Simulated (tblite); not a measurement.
## SiP₄H₈: geometry relaxation

System: SiP₄H₈.
Method: GFN2-xTB geometry optimisation, gas phase (tblite 0.8.0).

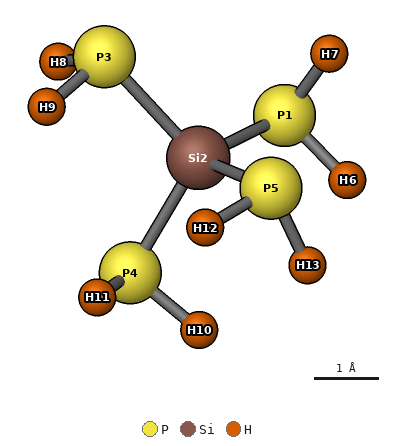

Fig. 1: The structure as given in the input (ball-and-stick view, seen at a tilt; atoms are numbered from 1 in the order of the input). Bond lengths as drawn: H–P 1.41 to 1.43 Å and P–Si 2.19 to 2.22 Å.

## Input file
```
{"job": {"xc": "GFN2-xTB", "basis": "xTB", "kind": "relax"}, "charge": 0, "multiplicity": 1}
P     -0.010500     2.378000     0.430300
Si     0.250900     0.229400     0.094700
P      2.345200    -0.349200     0.529500
P     -1.090600    -0.901400     1.419500
P     -0.244800    -0.263500    -1.976500
H     -1.272700     2.514400    -0.220700
H      0.743900     2.836600    -0.674400
H      2.303600    -0.158000     1.932300
H      2.148700    -1.748400     0.579300
H     -2.313400    -0.567700     0.804100
H     -0.970500    -2.168400     0.792300
H     -0.241800    -1.673200    -1.857000
H     -1.652600    -0.128100    -1.871200
```

The first line tells a small driver script what to run in tblite; the rest is the geometry in Å.

Hardware: 1 CPU thread, shared host.

Launch command:
```bash
OMP_NUM_THREADS=1 python <driver script> task.json out
```

## What the program printed
```
step      E/eV     max force
  0    -430.99516    1.991
  1    -431.16936    1.354
  2    -431.34593    0.552
  3    -431.37301    0.419
  4    -431.38757    0.202
  5    -431.39079    0.139
  6    -431.39523    0.124
  7    -431.39814    0.110
  8    -431.39997    0.078
  9    -431.40066    0.052
 10    -431.40124    0.055
 11    -431.40236    0.110
 12    -431.40437    0.172
 13    -431.40752    0.240
 14    -431.41115    0.253
 15    -431.41406    0.160
 16    -431.41563    0.077
 17    -431.41638    0.081
 18    -431.41710    0.117
 19    -431.41818    0.131
 20    -431.41958    0.111
 21    -431.42082    0.089
 22    -431.42140    0.050
 23    -431.42166    0.056
 24    -431.42193    0.055
 25    -431.42227    0.060
 26    -431.42260    0.050
 27    -431.42276    0.021
 28    -431.42276    0.021
 29    -431.42279    0.015
 30    -431.42282    0.012
 31    -431.42284    0.014
 32    -431.42290    0.024
 33    -431.42295    0.028
 34    -431.42301    0.021
 35    -431.42305    0.013
 36    -431.42309    0.018
 37    -431.42314    0.033
 38    -431.42321    0.044
 39    -431.42330    0.041
 40    -431.42337    0.024
 41    -431.42342    0.017
 42    -431.42346    0.018
 43    -431.42353    0.030
 44    -431.42363    0.039
 45    -431.42374    0.035
 46    -431.42383    0.020
 47    -431.42386    0.012
 48    -431.42388    0.012
 49    -431.42390    0.013
 50    -431.42393    0.017
 51    -431.42396    0.017
 52    -431.42399    0.015
 53    -431.42401    0.010
 54    -431.42403    0.010
 55    -431.42405    0.014
 56    -431.42407    0.021
 57    -431.42411    0.021
 58    -431.42414    0.020
 59    -431.42418    0.021
 60    -431.42422    0.019
 61    -431.42427    0.029
 62    -431.42434    0.033
 63    -431.42442    0.028
 64    -431.42453    0.031
 65    -431.42466    0.041
 66    -431.42487    0.057
 67    -431.42516    0.063
 68    -431.42549    0.050
 69    -431.42565    0.028
 70    -431.42549    0.074
 71    -431.42578    0.021
 72    -431.42583    0.022
 73    -431.42610    0.039
 74    -431.42622    0.036
 75    -431.42634    0.036
 76    -431.42640    0.014
 77    -431.42645    0.023
 78    -431.42649    0.014
 79    -431.42655    0.014
 80    -431.42657    0.013
 81    -431.42660    0.013
 82    -431.42663    0.018
 83    -431.42670    0.029
 84    -431.42680    0.047
 85    -431.42693    0.055
 86    -431.42710    0.045
 87    -431.42721    0.021
 88    -431.42726    0.017
 89    -431.42728    0.014
 90    -431.42733    0.020
 91    -431.42738    0.018
 92    -431.42742    0.014
 93    -431.42744    0.011
 94    -431.42745    0.009
 95    -431.42747    0.010
 96    -431.42748    0.008
 97    -431.42749    0.007
 98    -431.42750    0.005
 99    -431.42750    0.003
```

## Trajectory as extended XYZ (Å, eV, eV/Å), 8 of the 12 frames kept, from step=0 to step=99
```
13
Properties=species:S:1:pos:R:3:forces:R:3 step=0 energy=-430.99516
P    -0.0105    2.3780    0.4303   -0.4020   1.5730  -0.1370
Si    0.2509    0.2294    0.0947    0.0370  -0.4120   0.1080
P     2.3452   -0.3492    0.5295    1.0130  -0.4050   0.4610
P    -1.0906   -0.9014    1.4195   -1.1340  -0.9170   1.0300
P    -0.2448   -0.2635   -1.9765   -0.4750  -0.6020  -1.8370
H    -1.2727    2.5144   -0.2207    0.7390  -0.1670   0.1970
H     0.7439    2.8366   -0.6744   -0.4000  -0.3320   0.3580
H     2.3036   -0.1580    1.9323   -0.1620  -0.2010  -0.6280
H     2.1487   -1.7484    0.5793   -0.0890   0.5880   0.1240
H    -2.3134   -0.5677    0.8041    0.4610  -0.1880   0.0500
H    -0.9705   -2.1684    0.7923   -0.0710   0.6650   0.0730
H    -0.2418   -1.6732   -1.8570   -0.1290   0.5680   0.0680
H    -1.6526   -0.1281   -1.8712    0.6120  -0.1700   0.1340
13
Properties=species:S:1:pos:R:3:forces:R:3 step=18 energy=-431.41710
P    -0.0216    2.4088    0.5016   -0.0060   0.0420   0.0120
Si    0.2107    0.1894    0.0894   -0.0140  -0.1160  -0.0030
P     2.3937   -0.3286    0.4748   -0.0310   0.0020  -0.0060
P    -1.1668   -0.9014    1.5724    0.0280   0.0120  -0.0190
P    -0.1805   -0.2833   -2.1231   -0.0030   0.0180  -0.0330
H    -1.2115    2.4954   -0.2004    0.0030   0.0280  -0.0150
H     0.7286    2.7530   -0.6076   -0.0110   0.0360   0.0010
H     2.2567   -0.1322    1.8367    0.0370  -0.0220   0.0060
H     2.1346   -1.6848    0.5813    0.0200   0.0050   0.0260
H    -2.3296   -0.6030    0.8754    0.0140  -0.0030   0.0040
H    -1.0154   -2.1110    0.9096   -0.0290  -0.0270   0.0330
H    -0.2508   -1.6590   -1.9506    0.0120   0.0240   0.0340
H    -1.5526   -0.1427   -1.9770   -0.0190   0.0010  -0.0410
13
Properties=species:S:1:pos:R:3:forces:R:3 step=27 energy=-431.42276
P    -0.0290    2.3924    0.5137   -0.0110   0.0080  -0.0160
Si    0.1925    0.1686    0.0777    0.0000  -0.0060  -0.0130
P     2.3834   -0.3273    0.4554   -0.0100  -0.0140   0.0060
P    -1.1675   -0.8929    1.5929   -0.0100  -0.0050   0.0050
P    -0.1645   -0.2766   -2.1480   -0.0030  -0.0090   0.0120
H    -1.2096    2.5138   -0.1998    0.0060  -0.0030   0.0020
H     0.7326    2.7571   -0.5819   -0.0020   0.0070   0.0170
H     2.2722   -0.1208    1.8186    0.0100   0.0040  -0.0120
H     2.1510   -1.6857    0.5887    0.0010   0.0010   0.0010
H    -2.3388   -0.6063    0.9061    0.0060  -0.0020   0.0010
H    -1.0478   -2.1333    0.9813    0.0030   0.0110  -0.0010
H    -0.2362   -1.6510   -1.9683   -0.0020   0.0070  -0.0050
H    -1.5427   -0.1374   -2.0540    0.0120  -0.0010   0.0030
13
Properties=species:S:1:pos:R:3:forces:R:3 step=45 energy=-431.42374
P    -0.0563    2.3905    0.5219   -0.0060   0.0060  -0.0230
Si    0.1945    0.1705    0.0765   -0.0050  -0.0130   0.0320
P     2.3843   -0.3491    0.4365   -0.0100  -0.0080   0.0110
P    -1.1695   -0.8874    1.5936   -0.0010  -0.0060  -0.0150
P    -0.1601   -0.2790   -2.1453   -0.0140  -0.0120  -0.0220
H    -1.2130    2.5048   -0.2319    0.0150  -0.0030   0.0090
H     0.7381    2.7790   -0.5418   -0.0010  -0.0040   0.0150
H     2.3076   -0.1053    1.7960   -0.0030   0.0050  -0.0160
H     2.1304   -1.6996    0.6104    0.0000   0.0140   0.0000
H    -2.3399   -0.6078    0.9016    0.0130   0.0040   0.0030
H    -1.0436   -2.1284    0.9848    0.0020   0.0030   0.0050
H    -0.2394   -1.6533   -1.9671    0.0050   0.0110   0.0030
H    -1.5374   -0.1344   -2.0532    0.0040   0.0040  -0.0020
13
Properties=species:S:1:pos:R:3:forces:R:3 step=54 energy=-431.42403
P    -0.0654    2.3871    0.5255   -0.0020   0.0040  -0.0040
Si    0.1923    0.1686    0.0775    0.0040  -0.0020   0.0050
P     2.3817   -0.3551    0.4279   -0.0010  -0.0030   0.0030
P    -1.1687   -0.8897    1.5946    0.0020   0.0010  -0.0070
P    -0.1617   -0.2778   -2.1468   -0.0020  -0.0020   0.0030
H    -1.2099    2.4998   -0.2457    0.0050   0.0040   0.0020
H     0.7447    2.7820   -0.5233    0.0020  -0.0060   0.0060
H     2.3175   -0.0934    1.7841   -0.0040   0.0070  -0.0050
H     2.1200   -1.7009    0.6213    0.0040   0.0030   0.0010
H    -2.3349   -0.6053    0.8985   -0.0020  -0.0080   0.0050
H    -1.0426   -2.1317    0.9882   -0.0040   0.0030  -0.0010
H    -0.2383   -1.6512   -1.9630   -0.0050   0.0030  -0.0080
H    -1.5390   -0.1320   -2.0565    0.0020  -0.0050   0.0000
13
Properties=species:S:1:pos:R:3:forces:R:3 step=72 energy=-431.42583
P    -0.0913    2.3539    0.5501    0.0020   0.0040  -0.0040
Si    0.1625    0.1431    0.0651   -0.0080   0.0110   0.0060
P     2.3597   -0.3617    0.3832    0.0140  -0.0030   0.0040
P    -1.1678   -0.9298    1.5955   -0.0030  -0.0120   0.0090
P    -0.1978   -0.2659   -2.1631   -0.0060   0.0000  -0.0020
H    -1.1378    2.5284   -0.3398    0.0210   0.0040  -0.0030
H     0.8498    2.7425   -0.3857   -0.0150   0.0130  -0.0010
H     2.3476    0.0584    1.7006    0.0020  -0.0110  -0.0030
H     2.1054   -1.6756    0.7376    0.0040   0.0080   0.0110
H    -2.3540   -0.6461    0.9335    0.0130  -0.0060  -0.0080
H    -1.0493   -2.1670    0.9788   -0.0100  -0.0010  -0.0060
H    -0.2557   -1.6439   -2.0098   -0.0120   0.0060  -0.0020
H    -1.5757   -0.1358   -2.0638   -0.0020  -0.0130  -0.0020
13
Properties=species:S:1:pos:R:3:forces:R:3 step=81 energy=-431.42660
P    -0.1106    2.3418    0.5598   -0.0030  -0.0040   0.0060
Si    0.1474    0.1318    0.0621    0.0030  -0.0040  -0.0020
P     2.3505   -0.3741    0.3613   -0.0040   0.0030  -0.0080
P    -1.1670   -0.9604    1.5958    0.0030   0.0020  -0.0120
P    -0.2252   -0.2591   -2.1693   -0.0060  -0.0030   0.0040
H    -1.0825    2.5466   -0.4041    0.0030   0.0020  -0.0040
H     0.9017    2.7353   -0.2961   -0.0010  -0.0030  -0.0050
H     2.3768    0.1409    1.6441   -0.0020  -0.0030   0.0060
H     2.0962   -1.6551    0.8191    0.0000   0.0010   0.0070
H    -2.3576   -0.6709    0.9452    0.0020   0.0000  -0.0030
H    -1.0570   -2.1925    0.9672    0.0040   0.0050  -0.0090
H    -0.2729   -1.6391   -2.0349    0.0000   0.0030   0.0070
H    -1.6043   -0.1447   -2.0679    0.0000   0.0000   0.0130
13
Properties=species:S:1:pos:R:3:forces:R:3 step=99 energy=-431.42750
P    -0.1174    2.3371    0.5610   -0.0010   0.0000   0.0020
Si    0.1461    0.1286    0.0581    0.0000   0.0010   0.0010
P     2.3490   -0.3789    0.3578   -0.0020   0.0000  -0.0020
P    -1.1625   -0.9910    1.5743   -0.0020   0.0000  -0.0010
P    -0.2646   -0.2580   -2.1662   -0.0010  -0.0020   0.0010
H    -1.0347    2.5600   -0.4511    0.0000   0.0010   0.0000
H     0.9423    2.7228   -0.2395    0.0010   0.0000  -0.0010
H     2.3876    0.2006    1.6128    0.0010   0.0020   0.0020
H     2.0898   -1.6323    0.8847    0.0010  -0.0010   0.0000
H    -2.3539   -0.6857    0.9330    0.0000   0.0000   0.0000
H    -1.0518   -2.2052    0.9121   -0.0010   0.0000   0.0000
H    -0.2930   -1.6382   -2.0312    0.0000   0.0000   0.0010
H    -1.6413   -0.1593   -2.0235    0.0010   0.0000   0.0000
```

## Summary

- outcome: converged
- total energy: −431.4275 eV
- wall time: 0.66 s
- peak memory: 0.18 GiB

Hardware used: one thread of Arm Neoverse V2. The machine was shared with other jobs.
